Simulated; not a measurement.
# PtSSe/PtSSe (1T bilayer): band gap by G0W0 on PBEsol, part 2 of 3

Wanted: the gap of PtSSe/PtSSe (1T bilayer) with a many-body correction, and the time that it takes.

PBEsol, then G0W0 on it, plane waves, PAW. Known limits of the many-body steps: finite bands, screening cutoff and k mesh; no spin-orbit coupling in G0W0; no spin polarisation.

So far: The starting structure; Relaxing the structure.

**3. Bands along the symmetry lines**

Levels along a band path and on the mesh show where this functional puts the band edges.

This step: DFT, PBEsol, plane waves, PAW; PAW set soft_1.

The cell differs from the one that the last finished run ended in (c 43.500 → 40.100 Å).

input.yaml reads:

```yaml
crystal:
  lattice:
    - [3.5876961505, 0.0, 0.0]
    - [-1.7938480753, 3.1070360074, 0.0]
    - [0.0, 0.0, 40.1]
  atoms:
    - { symbol: Pt, position: [0.0, 0.0, 0.4282011685] }
    - { symbol: S, position: [0.3333333333, 0.6666666667, 0.4580853978] }
    - { symbol: Se, position: [0.6666666667, 0.3333333333, 0.3947773364] }
    - { symbol: Pt, position: [0.6666666667, 0.3333333333, 0.5752254939] }
    - { symbol: S, position: [0.0, 0.0, 0.6052226636] }
    - { symbol: Se, position: [0.3333333333, 0.6666666667, 0.5418687614] }
  periodic: [true, true, false]
kpoints:
  mp_grid: { grid: [6, 6, 1] }
  band_path:
    path:
      - [0, 0, 0]
      - [0.5, 0, 0]
      - [0.3333333333333, 0.3333333333333, 0]
      - [0, 0, 0]
    npoints: 10
hamiltonian:
  xc: pbesol
  pseudopotentials: { kind: paw, paw: { folder: soft_1 }, xc_functional: pbe }
scf:
  occupations: { method: fermi_dirac, width: 0.02 }
  n_extra_bands: 6
output:
  eigenvalues: true
  forces: true
  stress: true
  write_density: true
  write_potential: true
  elf: true
  volumetric_format: npy
```

Started as:

```
> dft run input.yaml --threads 8 --pin off --max-ram 17510MiB --backend cpu --events-out ev --progress --plain --runs-dir out
```

Numbers of over 12 decimals in the logs are rounded to 6 here.

The program printed:

```text
[...]
Crystal: 6 atoms, lattice volume = 446.999 Å³
Basis set: ecut = 420 eV, 8577 PW (Γ), exchange–correlation on 48×48×540 points (8 copies of the dense FFT grid, shifted against one another)
Bands: 46, of which v1, the nominal top of the filled ones, is band 40 counted from 1 (39 counted from 0)
Symmetry: 6 space group operations
[...]
k-points: 7 of 36 (time reversal used)
[...]
SCF iter   1: F=—  HF=-37393.384103 eV  |F-HF|=—  |Δ(HF+E_count)|=         —  Δρ=4.62e-2  dr2=1.12e1  ethr=3.10e-3  ⟨swp⟩=16.9  Hψ=2193  notcnv=0
[...]
SCF iter  13: F=-37391.161069 eV  HF=-37391.161069 eV  |F-HF|=2.17e-8  |Δ(HF+E_count)|=   7.86e-8  Δρ=1.91e-6  dr2=2.70e-8  ethr=1.25e-10  ⟨swp⟩=29.3  Hψ=3549  notcnv=0
SCF 1 converged in 13 iterations: F = -37391.161069 eV  dr2 = 2.70e-8
[...]
NSCF: frozen V_eff on 31 k-points
WARN: The input density's exchange-correlation potential varies sharply where the density is thin. Do not read a vacuum level from v_tot or v_xc, or from such a field of the output density. On a cell that repeats whose density bears no net charge and no dipole along the vacuum's axis use v_es (v_loc + v_h of the components); under efield.dipole_correction with no amplitude use v_es + v_field, which holds any external [...]
SCF converged after 13 iterations
Free energy (F): -37391.161069 eV
[...]
Internal energy: -37391.161069 eV  (E = F + TS)
E sigma→0 (E₀):  -37391.161069 eV
Fermi energy:    -5.083582 eV
[...]
--- Forces (eV/Å), atoms counted from 1 ---
  atom   1  Pt     0.00000000    -0.00000000    -0.07651058
  atom   2  S      0.00000000     0.00000000    -0.03888529
  atom   3  Se    -0.00000000     0.00000000    -0.06931483
  atom   4  Pt    -0.00000000    -0.00000000     0.07748674
  atom   5  S     -0.00000000     0.00000000     0.05543770
  atom   6  Se    -0.00000000     0.00000000     0.05174518
  max |Σ_I F_I| component: 4.11e-5 eV/Å
--- 2D stress c σ (N/m, compression-positive) ---
        2.484480       0.000000       0.000000
        0.000000       2.484480       0.000000
        0.000000       0.000000       0.000000
  P = ½ c Tr σ = 2.4845 N/m
--- Band table (eV; the first three rows and the last of 7) ---
  k-point 0: bands = [... 36 lower, -6.4058, -6.0312, -5.8300, -5.8300, -3.0797, -3.0797, -2.4992 (-2.4992°), -2.4992 (-2.4992°), ... 2 higher]
  k-point 1: bands = [... 36 lower, -6.4101, -5.8354, -5.7226, -5.5916, -4.4479, -3.8327, -3.4477, -2.8663, ... 2 higher]
  k-point 2: bands = [... 36 lower, -7.1587, -6.7711, -6.5860, -6.1779, -4.3402, -3.5714, -3.5066, -2.9198, ... 2 higher]
  k-point 6: bands = [... 36 lower, -7.3164, -7.1925, -6.5850, -6.4702, -4.5996, -4.0872, -4.0431, -3.4292, ... 2 higher]
  ° read free of the cell's end (the report's vacuum.weakly_bound_levels)
```

Wall time 8 s (8 threads of Arm Neoverse V1, shared host); peak memory 1.4 GiB; 61 s of CPU time.

Numbers from this step:

```
filled bands                    : 40
gap                             : 0.8285 eV
valence top at                  : k = (0.100, 0.100, 0.000)
conduction bottom at            : k = (0.250, 0.000, 0.000)
least direct gap                : 0.9606 eV
cell height                     : 40.1 Å
thickness between outer atoms   : 8.439 Å
ionisation potential (top face) : 6.197 eV
electron affinity (top face)    : 5.369 eV
```

Over mesh and path the gap is 0.829 eV, from k = (0.100, 0.100, 0.000) to k = (0.250, 0.000, 0.000). The least direct gap found is 0.961 eV, at k = (0.200, 0.000, 0.000). On the 6×6×1 mesh alone the same run gives 0.992 eV, so that mesh misses an edge of PBEsol: 0.992 − 0.829 = +0.163 eV. The program's warnings for this run: xc potential rough in thin density.

The electronic bands at the labelled points (eV, zero at the top of the highest nominally filled band):

```
point  band 37  band 38  band 39  band 40  band 41  band 42  band 43  band 44
    Γ    -0.84    -0.47    -0.27    -0.27     2.48     2.48     3.06     3.06
    M    -2.27    -2.11    -1.95    -1.54     1.95     2.19     2.60     2.78
    K    -1.76    -1.63    -1.02    -0.91     0.96     1.47     1.52     2.13
    Γ    -0.84    -0.47    -0.27    -0.27     2.48     2.48     3.06     3.06
```

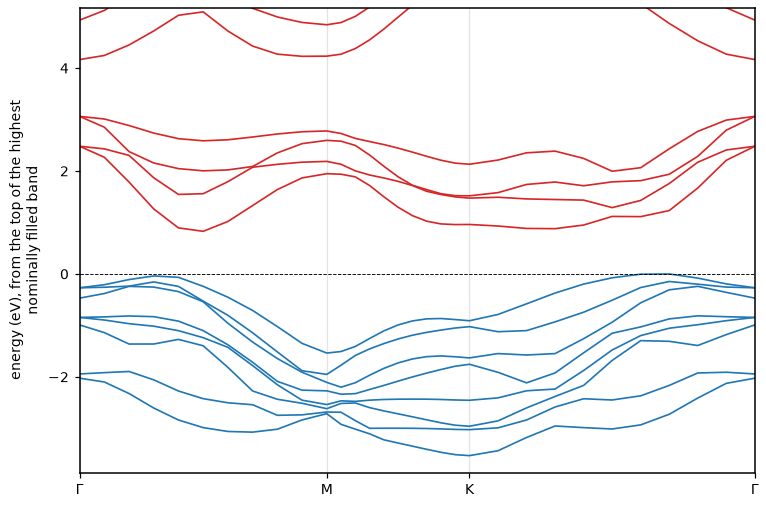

Electronic bands along the path; lines of filled and empty bands in two colours.

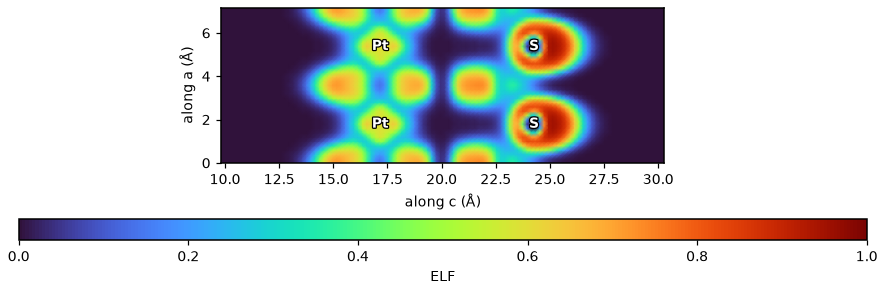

ELF in the ca plane at fractional y = 0.000, with atoms of Pt and S within 0.2 Å of it. It is the smooth field of the valence electrons, not physical close to the nuclei. The map starts off the cell's origin, so that atoms lie inside it. The far vacuum is left out of the map.

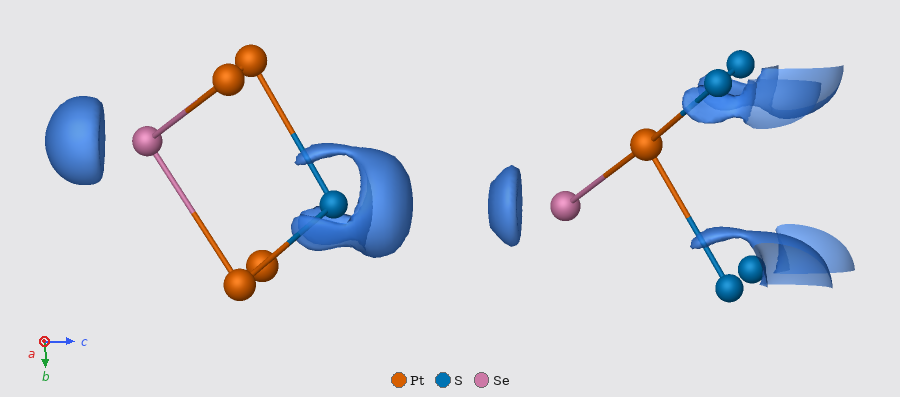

Surface of ELF = 0.85. Bonds to atoms that aren't drawn are left out.

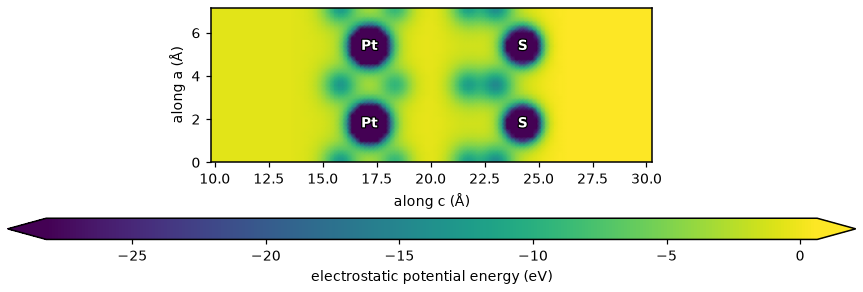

Electrostatic potential energy in the ca plane at fractional y = 0.000, with atoms of Pt and S within 0.2 Å of it. With pseudopotentials it is smooth inside the atoms' cores, unlike the true potential. The map starts off the cell's origin, so that atoms lie inside it. The far vacuum is left out of the map.

**4. G0W0 on the 6×6×1 mesh**

G0W0 replaces the xc potential by a self-energy built once from the orbitals of the start. Levels are corrected in the window of bands that the input names, at points of the mesh.

This step: G0W0 on PBEsol, plane waves, PAW; PAW set soft_1.

input.yaml, the sections that differ from step 3:

```yaml
kpoints:
  mp_grid: { grid: [6, 6, 1] }
scf:
  occupations: { method: fixed }
  convergence: { dr2_threshold: 1.0e-10 }
gw:
  n_empty_bands: 659
  ecut_chi: 75.0
  qp_bands: [v2, c2]
  qp_kpoints: band_edges
  screening: { model: contour_deformation }
# crystal, hamiltonian: as in step 3
# output: removed
```

The program printed:

```text
[...]
Crystal: 6 atoms, lattice volume = 446.999 Å³
Basis set: ecut = 420 eV, 8577 PW (Γ)
Bands: 48, of which v1, the nominal top of the filled ones, is band 40 counted from 1 (39 counted from 0)
Symmetry: 6 space group operations
[...]
k-points: 7 of 36 (time reversal used)
[...]
SCF iter   1: F=—  HF=-37393.376536 eV  |F-HF|=—  |Δ(HF+E_count)|=         —  Δρ=4.60e-2  dr2=1.11e1  ethr=3.10e-3  ⟨swp⟩=7.1  Hψ=1446  notcnv=0  defer=38
[...]
SCF iter  17: F=-37391.161218 eV  HF=-37391.161218 eV  |F-HF|=2.18e-10  |Δ(HF+E_count)|=  1.31e-10  Δρ=6.82e-8  dr2=3.89e-11  ethr=1.00e-12  ⟨swp⟩=23.0  Hψ=2104  notcnv=0
SCF 1 converged in 17 iterations: F = -37391.161218 eV  dr2 = 3.89e-11
[...]
G₀W₀ screening: q 1/7
[... further progress lines ...]
SCF converged after 17 iterations
Free energy (F): -37391.161218 eV
[...]
Internal energy: -37391.161218 eV  (E = F + TS)
E sigma→0 (E₀):  -37391.161218 eV
Fermi energy:    -5.591441 eV
[...]
--- Band table (eV; the first three rows and the last of 7) ---
  k-point 0: bands = [... 36 lower, -6.4057, -6.0310, -5.8298, -5.8298, -3.0796, -3.0796, -2.4990 (-2.4990°), -2.4990 (-2.4990°), ... 4 higher]
  k-point 1: bands = [... 36 lower, -6.4100, -5.8353, -5.7224, -5.5914, -4.4478, -3.8326, -3.4476, -2.8661, ... 4 higher]
  k-point 2: bands = [... 36 lower, -7.1586, -6.7710, -6.5858, -6.1777, -4.3401, -3.5712, -3.5065, -2.9196, ... 4 higher]
  k-point 6: bands = [... 36 lower, -7.3163, -7.1924, -6.5848, -6.4700, -4.5995, -4.0871, -4.0429, -3.4290, ... 4 higher]
  ° read free of the cell's end (the report's vacuum.weakly_bound_levels)
--- G₀W₀: contour deformation, 7 samples at zero and on the imaginary axis and 1 off it, 36 q-points, 659 empty bands' worth ---
  eigenvalues of the whole cell's RPA ε∞ on this k-mesh (on a slab, of 1 + 4πα/V) = 1.2389, 5.6942, 5.6942; static W/v taken at q = 0 is 0.348820
  gw.qp_kpoints: band_edges: 6 of 7 stored k-points solved, in 1 pass; an edge of the gap read off the rows below is read off those points alone
    valence top: of the k-points left out ik 3 came nearest to being solved in a further pass, in band 40 (counted from 1, as in the quasiparticle table): it holds the edge there only if its correction is more favourable than any solved in that band by at least 1.507 eV; those differ by 0.036 eV
    conduction bottom: of the k-points left out ik 3 came nearest to being solved in a further pass, in band 41 (counted from 1, as in the quasiparticle table): it holds the edge there only if its correction is more favourable than any solved in that band by at least 0.966 eV; those differ by 0.041 eV
    ik  band        ε_KS         Σx   Σc(E_QP)       V_xc       Z   E_QP_lin       E_QP  E_QP is
     0    39     -5.8298   -18.1273     1.4921   -16.4515  0.7113    -6.0148    -6.0135  root
     0    40     -5.8298   -18.1273     1.4921   -16.4515  0.7113    -6.0148    -6.0135  root
     0    41     -3.0796   -16.9036    -3.2593   -20.7216  0.6829    -2.5011    -2.5209  root
     0    42     -3.0796   -16.9036    -3.2593   -20.7216  0.6829    -2.5011    -2.5209  root
     1    39     -5.7224   -21.7161     2.4428   -19.0529  0.7033    -5.9449    -5.9428  root
     1    40     -5.5914   -19.0849     1.6149   -17.2925  0.7127    -5.7701    -5.7689  root
     1    41     -4.4478   -16.1701    -2.7201   -19.4078  0.7233    -3.9176    -3.9302  root
     1    42     -3.8326   -16.2078    -2.8254   -19.5711  0.7200    -3.2800    -3.2946  root
     2    39     -6.5858   -22.0985     2.6176   -19.2793  0.6999    -6.7900    -6.7875  root
     2    40     -6.1777   -21.4222     2.4442   -18.7731  0.6985    -6.3847    -6.3826  root
     2    41     -4.3401   -16.6654    -2.8394   -20.0266  0.7189    -3.8050    -3.8182  root
     2    42     -3.5712   -16.5475    -3.0103   -20.0892  0.7042    -3.0266    -3.0397  root
     4    39     -6.0718   -22.4639     2.5205   -19.7584  0.7044    -6.2584    -6.2569  root
     4    40     -5.6356   -20.1754     1.9500   -18.0295  0.7099    -5.8331    -5.8315  root
     4    41     -4.4430   -15.2727    -2.9444   -18.7386  0.7202    -3.9081    -3.9215  root
     4    42     -4.2720   -16.2761    -2.9711   -19.7863  0.7182    -3.7180    -3.7329  root
     5    39     -6.7566   -22.8137     2.7970   -19.8191  0.6958    -6.9564    -6.9541  root
     5    40     -6.2399   -22.9503     2.7761   -19.9683  0.6994    -6.4479    -6.4457  root
     5    41     -4.3927   -15.8596    -2.9441   -19.3238  0.7167    -3.8588    -3.8727  root
     5    42     -3.8639   -16.1865    -3.0941   -19.8236  0.7115    -3.3047    -3.3208  root
     6    39     -6.5848   -25.1351     3.1817   -21.7793  0.7004    -6.7601    -6.7588  root
     6    40     -6.4700   -25.4766     3.5271   -21.7364  0.6871    -6.6857    -6.6830  root
     6    41     -4.5995   -16.1302    -3.0118   -19.6804  0.7162    -4.0467    -4.0610  root
     6    42     -4.0871   -15.9336    -3.2686   -19.7597  0.7113    -3.5107    -3.5296  root
```

It took 12 min on 8 threads; peak memory 16 GiB; 1.5 h of CPU time.

This step gave:

| Item | Value |
| --- | --- |
| bands summed | 699 |
| plane waves in the screening matrix | 711 |
| q-points in the mesh | 36 |
| G0W0 gap over the corrected points | 1.708 eV |
| k of the valence top | 0, 0.1667, 0 |
| k of the conduction bottom | 0.3333, 0.3333, 0 |
| starting gap on the mesh | 0.9920 eV |
| Z at the valence top | 0.7127 |
| Z at the conduction bottom | 0.7162 |
| least direct G0W0 gap over the corrected points | 1.839 eV |

Over 6 of 7 irreducible mesh points the G0W0 gap is 1.708 eV, from k = (0.000, 0.167, 0.000) to k = (0.333, 0.333, 0.000). The PBEsol gap of this run on the mesh is 0.992 eV. The two states that bound the G0W0 gap lie that far apart at the start, so the correction of the gap is 1.708 − 0.992 = +0.716 eV.

Labels follow the order of the start: v1 is the top filled band, c1 the lowest empty one; levels that stay degenerate share a row, the window can cut a multiplet, doubted levels are not marked in this list, bands outside the window were not corrected, and the list may be a part of the corrected levels. Levels before and after the correction, in eV, zero at the valence-band top of each column:

```
           conduction bottom  valence top
Kohn-Sham               0.99         0.00
     G0W0               1.71         0.00
```

```
                        level  occupation  energy (eV)
Kohn-Sham      (0 0.167 0) v2           2       -0.131
Kohn-Sham      (0 0.167 0) v1           2        0.000
Kohn-Sham      (0 0.167 0) c1           0        1.144
Kohn-Sham      (0 0.167 0) c2           0        1.759
Kohn-Sham  (0.333 0.333 0) v2           2       -0.993
Kohn-Sham  (0.333 0.333 0) v1           2       -0.879
Kohn-Sham  (0.333 0.333 0) c1           0        0.992
Kohn-Sham  (0.333 0.333 0) c2           0        1.504
     G0W0      (0 0.167 0) v2           2       -0.174
     G0W0      (0 0.167 0) v1           2        0.000
     G0W0      (0 0.167 0) c1           0        1.839
     G0W0      (0 0.167 0) c2           0        2.474
     G0W0  (0.333 0.333 0) v2           2       -0.990
     G0W0  (0.333 0.333 0) v1           2       -0.914
     G0W0  (0.333 0.333 0) c1           0        1.708
     G0W0  (0.333 0.333 0) c2           0        2.239
```

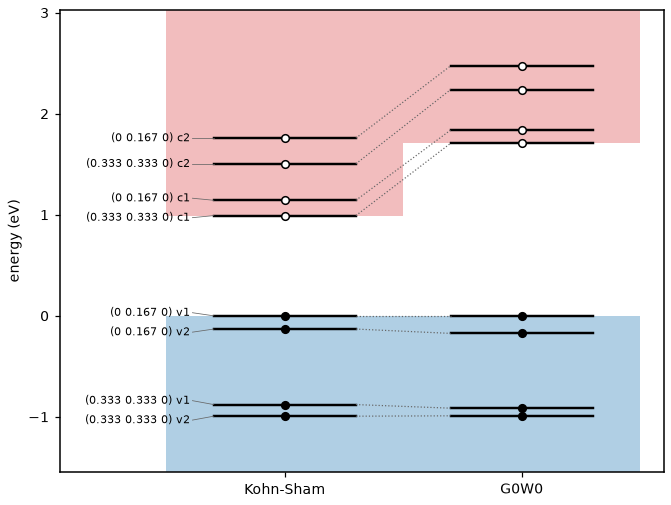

Levels before and after the correction. Shaded: valence and conduction bands. Filled marks are occupied levels, open marks empty ones.

The parts of the quasiparticle energy for the two states that bound the G0W0 gap, in eV on the run's own scale (QP = start + Σx + Σc − Vxc, with Σc at the quasiparticle energy):

```csv
edge,k,band,start,Σx,Σc,Vxc,Z,QP
valence top,"(0.000, 0.167, 0.000)",40,−5.591,−19.085,1.615,−17.293,0.713,−5.769
conduction bottom,"(0.333, 0.333, 0.000)",41,−4.599,−16.130,−3.012,−19.680,0.716,−4.061
```

(Continued in part 3 of 3.)

[Paths, hosts, dates, memory and timing lines, banners, echoed tables and standing remarks are left out of the program output.]

[Logs are printed without paths, hosts, clocks, repeated set-up lines and the standing remarks that a program may print on its own settings, such as how far it seeks lower states.]

[Runs of the session that timed out or met a known fault of the program may be left out.]

[Cells called generated may have been cut or substituted from an entry of the Crystallography Open Database or the Materials Project.]

[Hosts, paths, dates, database ids (printed as entryN), source tags and the programs' standing remarks are cut or masked in the printed files.]
